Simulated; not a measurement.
## Ag(111) with 4 thermally displaced layers, 2x2: scattering by thermal displacements

Wanted: the phonon-limited resistivity of Ag at 80 K by the Landauer route. The measured value for the pure metal at this temperature is 0.289 µΩ cm (CRC Handbook of Chemistry and Physics, 84th ed., 2003, Electrical Resistivity of Pure Metals).

Program: an electronic-structure code. Level of theory: plane-wave DFT, PBE, PAW files; ballistic transport by layer matching (Landauer), zero bias; PAW set soft_1. Results are calculated unless marked as measured.

## 1. Set-up

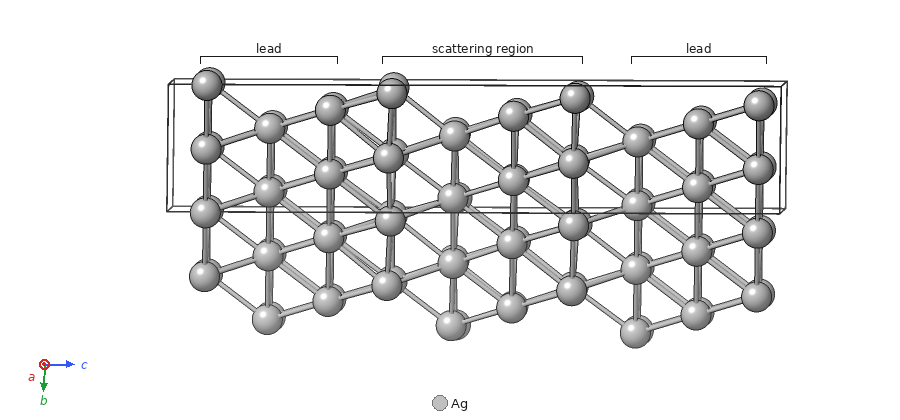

The cell as given, from the side, with the c axis across the page (silver light grey). 1×2×1 cells are drawn.

The cell holds 40 atoms: 40 Ag. Cell: a = 5.779 Å, b = 5.779 Å, c = 23.651 Å, α = 93.5°, β = 86.5°, γ = 120.0°. It derives from Ag. Regions: lead, 24 atoms (24 Ag); scattering region, 16 atoms (16 Ag). The structure is stacked along c, and the current runs across the ab planes.

## 2. With 4 displaced layers

Each atom of 4 layers is moved at random, by amounts drawn from a normal law 0.0507 Å wide in each direction from the Debye model (225 K) at 80 K. The layers about the cell's end stay perfect and serve as the lead. Disorder leaves little or no symmetry, which makes such runs dear. Energies from -0.05 to 0.05 eV in steps of 0.05 eV are too few for the program's thermal sum, so it prints no conductance; for a metal the transmission near the Fermi level serves, at a fraction of the cost.

File input.yaml:

```yaml
crystal:
  lattice:
    - [5.7787594586, 0.0, 0.0]
    - [-2.8893797293, 5.0045524935, 0.0]
    - [1.4446898646, -0.8340920822, 23.5916866996]
  atoms:
    - { symbol: Ag, position: [0.9916666667, 0.0083333333, 0.05] }
    - { symbol: Ag, position: [0.9916666667, 0.5083333333, 0.05] }
    - { symbol: Ag, position: [0.4916666667, 0.0083333333, 0.05] }
    - { symbol: Ag, position: [0.4916666667, 0.5083333333, 0.05] }
    - { symbol: Ag, position: [0.1416666667, 0.3583333333, 0.15] }
    - { symbol: Ag, position: [0.1416666667, 0.8583333333, 0.15] }
    - { symbol: Ag, position: [0.6416666667, 0.3583333333, 0.15] }
    - { symbol: Ag, position: [0.6416666667, 0.8583333333, 0.15] }
    - { symbol: Ag, position: [0.2916666667, 0.2083333333, 0.25] }
    - { symbol: Ag, position: [0.2916666667, 0.7083333333, 0.25] }
    - { symbol: Ag, position: [0.7916666667, 0.2083333333, 0.25] }
    - { symbol: Ag, position: [0.7916666667, 0.7083333333, 0.25] }
    - { symbol: Ag, position: [0.9466375154, 0.0691911718, 0.3515928358] }
    - { symbol: Ag, position: [0.9566415298, 0.5742921342, 0.3474106175] }
    - { symbol: Ag, position: [0.4295217289, 0.0449228369, 0.3497685616] }
    - { symbol: Ag, position: [0.4501358422, 0.5582886219, 0.3510650861] }
    - { symbol: Ag, position: [0.0759810069, 0.4094977151, 0.4480520035] }
    - { symbol: Ag, position: [0.1113843206, 0.9176526667, 0.4520390796] }
    - { symbol: Ag, position: [0.5940265102, 0.414774171, 0.4514130627] }
    - { symbol: Ag, position: [0.5861698234, 0.9032562768, 0.4497534829] }
    - { symbol: Ag, position: [0.2334502257, 0.2522141107, 0.5493913464] }
    - { symbol: Ag, position: [0.2397303903, 0.7655211586, 0.5465718136] }
    - { symbol: Ag, position: [0.7459166447, 0.2518039394, 0.5488273918] }
    - { symbol: Ag, position: [0.7291799896, 0.7567842017, 0.5494680552] }
    - { symbol: Ag, position: [0.8906096375, 0.1029623471, 0.6502013761] }
    - { symbol: Ag, position: [0.9098988581, 0.6122691511, 0.6487677882] }
    - { symbol: Ag, position: [0.3991594851, 0.1072417958, 0.6512755653] }
    - { symbol: Ag, position: [0.3957508308, 0.6036827301, 0.6458539928] }
    - { symbol: Ag, position: [0.0416666667, 0.4583333333, 0.75] }
    - { symbol: Ag, position: [0.0416666667, 0.9583333333, 0.75] }
    - { symbol: Ag, position: [0.5416666667, 0.4583333333, 0.75] }
    - { symbol: Ag, position: [0.5416666667, 0.9583333333, 0.75] }
    - { symbol: Ag, position: [0.1916666667, 0.3083333333, 0.85] }
    - { symbol: Ag, position: [0.1916666667, 0.8083333333, 0.85] }
    - { symbol: Ag, position: [0.6916666667, 0.3083333333, 0.85] }
    - { symbol: Ag, position: [0.6916666667, 0.8083333333, 0.85] }
    - { symbol: Ag, position: [0.8416666667, 0.1583333333, 0.95] }
    - { symbol: Ag, position: [0.8416666667, 0.6583333333, 0.95] }
    - { symbol: Ag, position: [0.3416666667, 0.1583333333, 0.95] }
    - { symbol: Ag, position: [0.3416666667, 0.6583333333, 0.95] }
kpoints:
  mp_grid: { grid: [4, 4, 1] }
hamiltonian:
  xc: pbe
  pseudopotentials: { kind: paw, paw: { folder: soft_1 } }
scf:
  occupations: { method: fermi_dirac, width: 0.1 }
output:
  transmission: { leads: [[0, 4]], kmesh: [8, 8], e_range: [-0.05, 0.05], de: 0.05 }
  write_potential: true
  write_density: true
  volumetric_format: npy
  elf: true
```

On the command line:

```console
> dft run input.yaml --threads 4 --pin off --max-ram 15360MiB --backend cpu --events-out ev --progress --plain --runs-dir out
```

Numbers of over 12 decimals in the logs are rounded to 6 here.

The log of the run:

```text
Engine: dft, x86_64-unknown-linux-gnu
Pseudopotentials: kind: paw
Pseudopotential: Ag, paw, valence charge 19, recommended cutoff 420 eV (normal), soft_1/Ag.paw
Functional definition: PBE
  parameter kappa = 0.804
  parameter beta = 0.066725
  exchange = pbe_x(kappa = kappa, mu = beta*pi^2/3)
  correlation = pbe_c(beta = beta)
Crystal: 40 atoms, lattice volume = 682.274 Å³
Basis set: ecut = 420 eV, 13363 PW (Γ)
Bands: 456, of which v1, the nominal top of the filled ones, is band 380 counted from 1 (379 counted from 0)
Symmetry: 1 space group operations
Space group: P1 (ITA 1), of the structure as read, at distance tolerance 8.8e-5 Å
k-points: 10 of 16 (time reversal used)
Non-local potential: Ag, projectors of the file, l = 0: 3, l = 1: 2, l = 2: 2, l = 3: 1
PAW form: soft (Blöchl's): semilocal exchange-correlation on the pseudo side does not see the compensation charge
PAW one-centre angular grid: Ag, 590 points (default); XC on 64 Gauss nodes
Initial density: superposition of atomic densities (chi_scale 0.1, normalization cell)
Initial wavefunctions: pseudopotential atomic-orbital guess
Functional: x = pbe(κ = 0.804, μ = 0.219515), c = pbe(β = 0.066725)
SCF iter   1: F=—  HF=-303633.189381 eV  |F-HF|=—  |Δ(HF+E_count)|=         —  Δρ=7.07e-2  dr2=3.65e1  ethr=3.10e-3  ⟨swp⟩=4.0  Hψ=13560  notcnv=0  defer=79
preconditioner: auto → Kerker (q_TF=auto, 2.778 Å⁻¹)  [metal: Δε(μ)=0.044 eV  Ē_g=10.254 eV  σ=0.100 eV  W_gap=0.11  n_scr=260 (ndim 8)  ℏωp=29.8 eV  f_vac=0.000  D(μ)=14.33/eV (n_scr^D=80)]
SCF iter   2: F=—  HF=-303624.603995 eV  |F-HF|=—  |Δ(HF+E_count)|=    8.59e0  Δρ=2.47e-2  dr2=4.49e0  ethr=3.10e-3  ⟨swp⟩=2.0  Hψ=7129  notcnv=0  defer=545
SCF iter   3: F=—  HF=-303623.473736 eV  |F-HF|=—  |Δ(HF+E_count)|=    1.13e0  Δρ=9.66e-3  dr2=5.15e-1  ethr=5.90e-4  ⟨swp⟩=2.3  Hψ=6347  notcnv=0  defer=545
SCF iter   4: F=—  HF=-303623.462686 eV  |F-HF|=—  |Δ(HF+E_count)|=   1.10e-2  Δρ=2.25e-3  dr2=1.77e-2  ethr=6.77e-5  ⟨swp⟩=2.8  Hψ=7581  notcnv=0  defer=540
SCF iter   5: F=—  HF=-303623.470060 eV  |F-HF|=—  |Δ(HF+E_count)|=   7.37e-3  Δρ=3.66e-4  dr2=8.82e-4  ethr=2.33e-6  ⟨swp⟩=2.0  Hψ=6223  notcnv=0  defer=540
SCF iter   6: F=—  HF=-303623.470400 eV  |F-HF|=—  |Δ(HF+E_count)|=   3.40e-4  Δρ=1.03e-4  dr2=7.04e-5  ethr=1.16e-7  ⟨swp⟩=2.2  Hψ=6226  notcnv=0  defer=540
SCF iter   7: F=—  HF=-303623.470655 eV  |F-HF|=—  |Δ(HF+E_count)|=   2.55e-4  Δρ=5.57e-5  dr2=2.10e-5  ethr=9.26e-9  ⟨swp⟩=2.0  Hψ=7823  notcnv=0  defer=540
SCF iter   8: F=—  HF=-303623.470653 eV  |F-HF|=—  |Δ(HF+E_count)|=   1.67e-6  Δρ=1.33e-5  dr2=9.10e-7  ethr=2.77e-9  ⟨swp⟩=2.0  Hψ=7812  notcnv=0  defer=540
SCF iter   9: F=-303623.470653 eV  HF=-303623.470653 eV  |F-HF|=1.70e-8  |Δ(HF+E_count)|=   7.17e-8  Δρ=2.49e-6  dr2=4.66e-8  ethr=1.32e-11  ⟨swp⟩=8.5  Hψ=17210  notcnv=0
SCF 1 converged in 9 iterations: F = -303623.470653 eV  dr2 = 4.66e-8
  greatest PAW one-centre occupation: 1.001 electrons in one spin orbital (limit 2), on the Ag atom at site 19 (counted from 0), in its partial waves of l = 0
transmission: 108 of 1020 steps passed
transmission: 207 of 1020 steps passed
[...]
transmission: 1020 of 1020 steps passed
SCF converged after 9 iterations
Free energy (F): -303623.470653 eV
Harris-Foulkes:  -303623.470653 eV  (|F-HF|=1.70e-8)
Internal energy: -303623.039800 eV  (E = F + TS)
E sigma→0 (E₀):  -303623.255227 eV
Entropy (-TS):   -0.430853 eV (-10.771 meV/atom)
Fermi energy:    17.228867 eV
--- Per-component energies (eV) ---
  E_band       = -9457.122237
  E_kinetic    = 18716.547732
  E_local      = -83457.322274  (includes V_loc(G=0)·N_el)
  E_nonlocal   = 1266.711913
  E_hartree    = 41039.177485
  E_xc         = -6369.564110
  E_vxc        = -8063.166885  (∫ρ·V_xc dr)
  E_paw        = -158212.155488  (= ΣΔE_a)
  E_vpaw       = -19998.320229  (= ΣTr[D̂ρ^β])
  E_aug_tail   = 0.014996  (compensation charges beyond the density's cutoff)
  E_ewald      = -116606.450057
  E_smearing   = -0.430853  (= −TS)
  E_closure    = -0.000000  (closes the sum)
  Σ components = -303623.470653   (vs F -303623.470653, Δ=0.00e0)
--- Band table (eV; the first three rows and the last of 10) ---
  k-point 0: bands = [... 376 lower, 17.3646, 17.6974, 17.7185, 17.7252, 17.7423, 18.0088, 18.0446, 18.2334, ... 72 higher]
  k-point 1: bands = [... 376 lower, 16.8226, 16.8293, 16.9482, 17.0902, 17.1356, 17.2806, 17.5412, 17.7081, ... 72 higher]
  k-point 2: bands = [... 376 lower, 16.7753, 16.8118, 16.9773, 16.9838, 17.3304, 17.3399, 17.5961, 17.6177, ... 72 higher]
  k-point 9: bands = [... 376 lower, 16.8314, 16.8601, 16.8784, 16.8933, 17.5745, 17.5871, 17.5922, 17.6048, ... 72 higher]
--- Transmission ---
  basis      : 253 plane waves across, 30 finite elements along
  points     : 34, standing for a mesh of 8 x 8
  energies   : 3 from -0.050000 to 0.050000 eV about the Fermi level, 0.050000 eV apart; the leads are filled to 0.000000 eV, and channels, transmission and decay are at 0.000000 eV
  crystal 0  : Ag4, at the sites [0, 4], period 2.3592 Å, over 14.16 Å; its Hamiltonian steps by up to 2.6 meV
    offset         : up to 0.0000 Å between an atom of the period and one for which it stands
    channels       : 3.234375e0 a spin
    conductance    : none, the energies end too early or step too widely for 300 K: set another output.transmission.e_range or a lower de, or, where they end at an eighth of basis.ecutwfc, a higher one
  junction   : crystal 0 to crystal 0, 0.70 to 21.93 Å
    transmission   : 3.216853e0 a spin
    conductance    : none, the energies end too early or step too widely for 300 K: set another output.transmission.e_range or a lower de, or, where they end at an eighth of basis.ecutwfc, a higher one
```

Elapsed: 4.1 min, on 4 threads of Intel Xeon Platinum 8488C (Sapphire Rapids), shared host; peak memory 6.1 GiB.

The column dr2 measures how far the density is from self-consistency, as an energy; F and HF (Harris–Foulkes) agree once it is small.

Numbers from this step:

```
free energy                                    : -303623.4707 eV
energy at zero smearing                        : -303623.2552 eV
Fermi energy                                   : 17.23 eV
cell area                                      : 28.92 Å²
transmission per spin nearest the Fermi level  : 3.217
open channels per spin nearest the Fermi level : 3.234
step of the lead's potential                   : 2.6 meV
```

Per spin. The transmission, zone mean stays at 3.22 for energy from -0.05 to 0.05 eV.

Per spin. The open channels, zone mean, lead stays at 3.23 for energy from -0.05 to 0.05 eV.

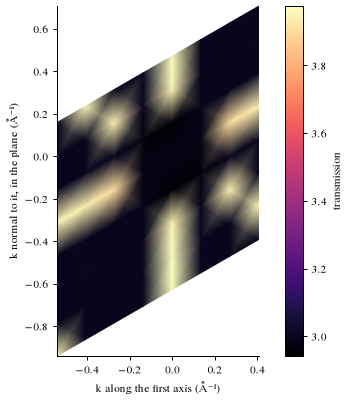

Transmission over k1 and k2. At 0.0000 eV from the Fermi level.

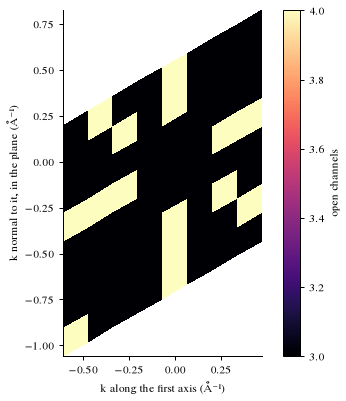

Open channels over k1 and k2. At 0.0000 eV from the Fermi level.

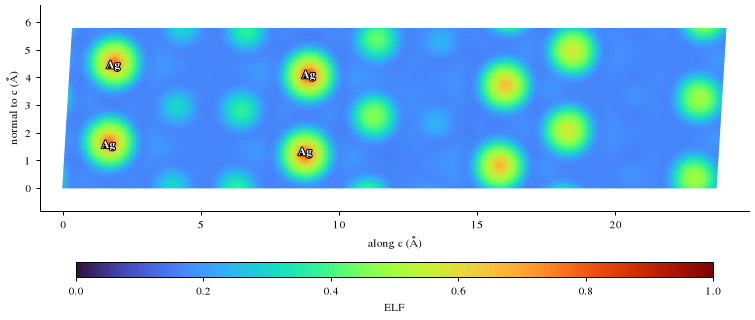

ELF in the ca plane at fractional y = 0.045, with atoms of Ag within 0.2 Å of it. It is the smooth field of the valence electrons, not physical close to the nuclei. The map starts off the cell's origin, so that atoms lie inside it.

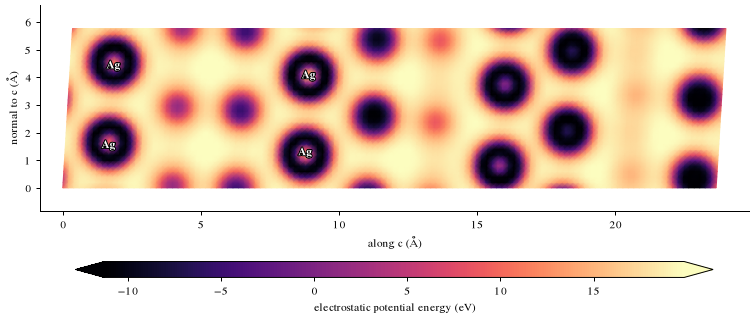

Electrostatic potential energy in the ca plane at fractional y = 0.045, with atoms of Ag within 0.2 Å of it. With pseudopotentials it is smooth inside the atoms' cores, unlike the true potential. The map starts off the cell's origin, so that atoms lie inside it.

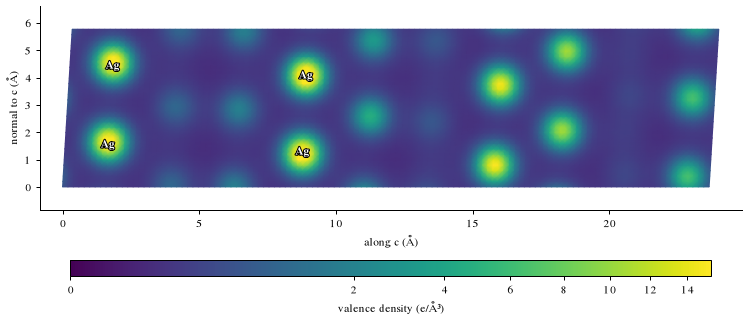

Valence density in the ca plane at fractional y = 0.045, with atoms of Ag within 0.2 Å of it. It is the smooth field of the valence electrons, not physical close to the nuclei. The map starts off the cell's origin, so that atoms lie inside it. The colour scale is stretched toward low values.

Over the solved energies the transmission per spin lies between 3.22 and 3.22, out of 3.23 channels of the lead on average (up to 3.23).

(Part 1 of 2 ends here.)

[Logs are printed without paths, hosts, clocks, repeated set-up lines and the standing remarks that a program may print on its own settings, such as how far it seeks lower states.]

[Hosts, paths, dates, database ids (printed as entryN), source tags and the programs' standing remarks are cut or masked in the printed files.]
